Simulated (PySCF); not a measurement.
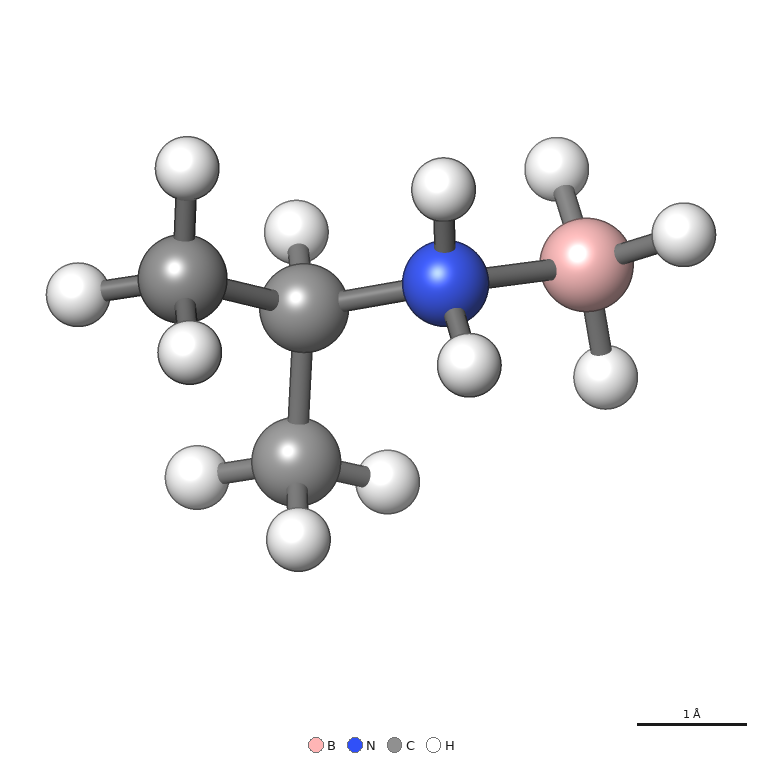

A ball-and-stick model of a molecule.

The computed structure is the end point of a GFN2-xTB optimisation. No frequency run is at hand to confirm it as a minimum.

Description:

The molecule is C3H12BN. Its SMILES string is `[BH3-][NH2+]C(C)C`. It has no ring. Among its groups: B–H bond. This geometry has C1 symmetry. Coordination: 1 B tetrahedral; 1 N tetrahedral; 3 C tetrahedral.

More results for the same structure follow; atom numbers are the same in all pictures, views and colours differ.

Geometry

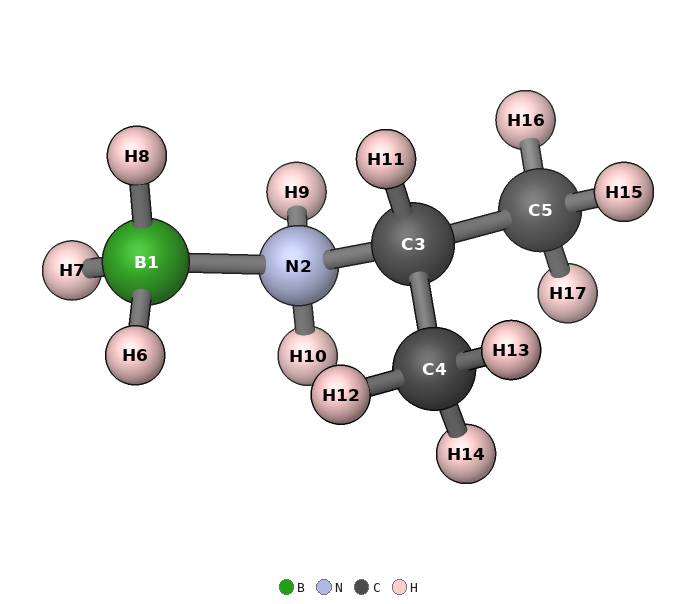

Numbered structure. No frequency run is at hand to confirm it as a minimum.

Estimate the angles B1–N2–C3, B1–N2–H9, B1–N2–H10, N2–B1–H6, N2–B1–H8, N2–C3–C5, C3–N2–H10, C3–C4–H13, C3–C4–H14, C3–C5–H16, C3–C5–H17, C4–C3–H11.

```tsv
angle	degrees
B1–N2–C3	117.6
B1–N2–H9	103.8
B1–N2–H10	106.7
N2–B1–H6	107.9
N2–B1–H8	105.9
N2–C3–C5	110.5
C3–N2–H10	110.2
C3–C4–H13	110.3
C3–C4–H14	110.6
C3–C5–H16	111.1
C3–C5–H17	110.7
C4–C3–H11	109.2
```

NMR shielding

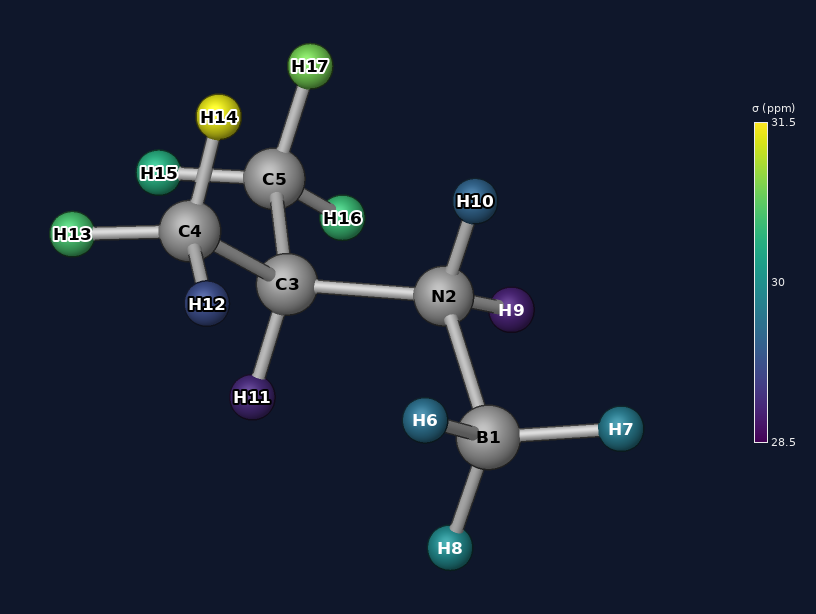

Atoms are coloured by their isotropic NMR shieldings (H only, the others grey). No frequency run is at hand to confirm it as a minimum. Properties computed with GIAO PBE0/pcSseg-1 NMR shielding, non-relativistic, gas phase (PySCF 2.14.0).

> Which H atom is the most shielded (lowest chemical shift)?

H14 (31.37 ppm).

> Which H atom is the least shielded (highest chemical shift)?

H9 (28.78 ppm).

> How wide is the range of H shifts?

2.59 ppm.

List the isotropic NMR shieldings of the H atoms.

| atom | σ (ppm) |
| --- | --- |
| H6 | 29.61 |
| H7 | 29.73 |
| H8 | 29.92 |
| H9 | 28.78 |
| H10 | 29.47 |
| H11 | 28.86 |
| H12 | 29.21 |
| H13 | 30.62 |
| H14 | 31.37 |
| H15 | 30.39 |
| H16 | 30.55 |
| H17 | 30.88 |

Electronic properties

No frequency run is at hand to confirm it as a minimum. Level of theory: PBE0/pcSseg-1, gas phase (PySCF 2.14.0).

> Give the HOMO–LUMO gap at this level.

8.25 eV.

> Estimate the HOMO energy (Kohn–Sham orbital).

−7.66 eV.

> Give the dipole moment at this level.

5.57 D.

Bond orders

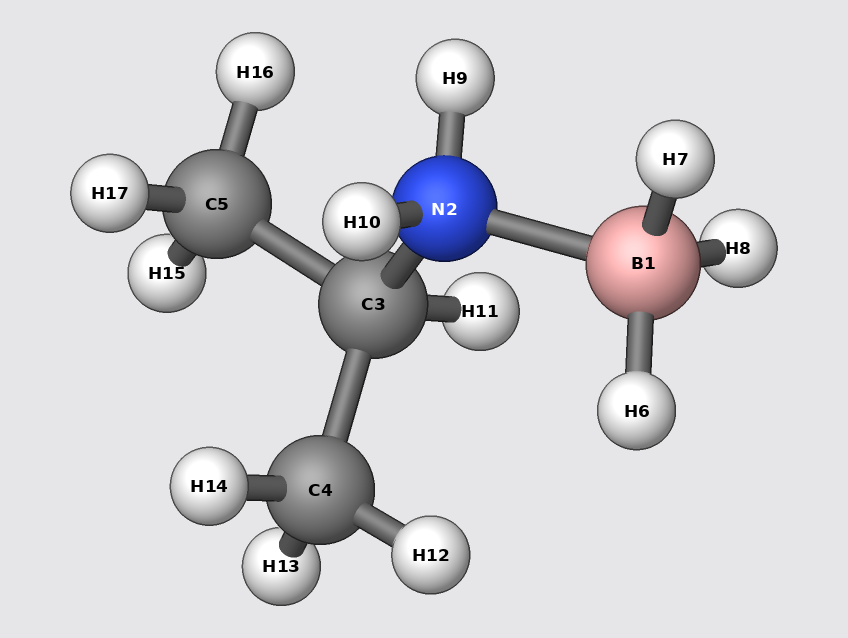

Every bond is drawn as one stick. No frequency run is at hand to confirm it as a minimum. Method: PBE0/pcSseg-1 (PySCF 2.14.0).

> Which bond between heavy atoms has the lowest Mayer bond order?

B1–N2, 0.61, at 1.649 Å.

List the Mayer bond orders of B1–N2, N2–C3, C3–C4, C3–C5 (bonds between heavy atoms, one of each equivalent set).

```json
{"bond": "B1–N2", "Mayer order": "0.61", "length (Å)": "1.649"}
{"bond": "N2–C3", "Mayer order": "0.89", "length (Å)": "1.469"}
{"bond": "C3–C4", "Mayer order": "1.04", "length (Å)": "1.522"}
{"bond": "C3–C5", "Mayer order": "1.03", "length (Å)": "1.528"}
```

The geometry is semi-empirical. Around B such bond lengths and angles can be off by a tenth of an ångström or more and by several degrees, and values that hang on the shape move with them.

Cost: the PBE0/pcSseg-1 NMR shielding run behind this (17 atoms in its input) took 25 s on one thread (processor not recorded).
